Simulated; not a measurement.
```sh
dft run in.yaml --threads 2 --pin off --events-out ev --progress --plain --max-ram 4352MiB
```

```yaml
crystal:
  periodic: [false, false, false]
  atoms:
    - {symbol: Cl, position_ang: [1.463730, -1.769474, -0.631339]}
    - {symbol: B, position_ang: [1.122629, -0.118099, -0.206190]}
    - {symbol: Al, position_ang: [-0.895850, 0.449343, 0.243591]}
    - {symbol: Cl, position_ang: [-2.357042, -1.059514, 0.142972]}
    - {symbol: H, position_ang: [2.074162, 0.607004, -0.195429]}
    - {symbol: H, position_ang: [-1.407630, 1.890739, 0.646386]}
basis:
  gaussian: {orbitals: def2-TZVPP}
hamiltonian: {xc: pbe0, dispersion: d4}
output: {orbitals: {seedname: orbitals}}
```

Work out the structure from the coordinates.

The molecule is AlBCl2H2. As SMILES it reads `Cl[BH][AlH][Cl]`. Among its groups: B–H bond. The point group is Cs. All atoms lie on one plane. Coordination: 1 B trigonal planar; 1 Al trigonal planar.

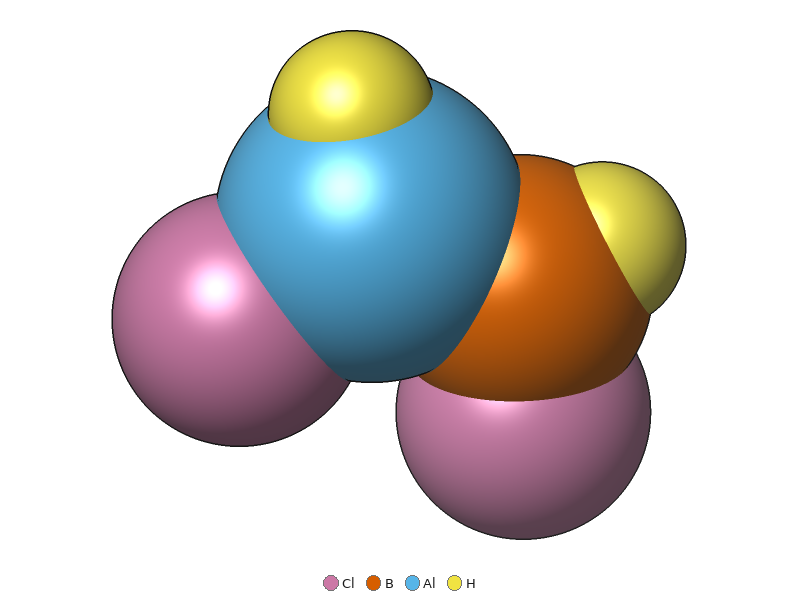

Run time: the PBE0-D4/def2-TZVPP run behind this (6 atoms in its input) needed 4.3 s (wall time) on 2 threads of Arm Neoverse V1. The host was shared with other jobs. The program was a development build.
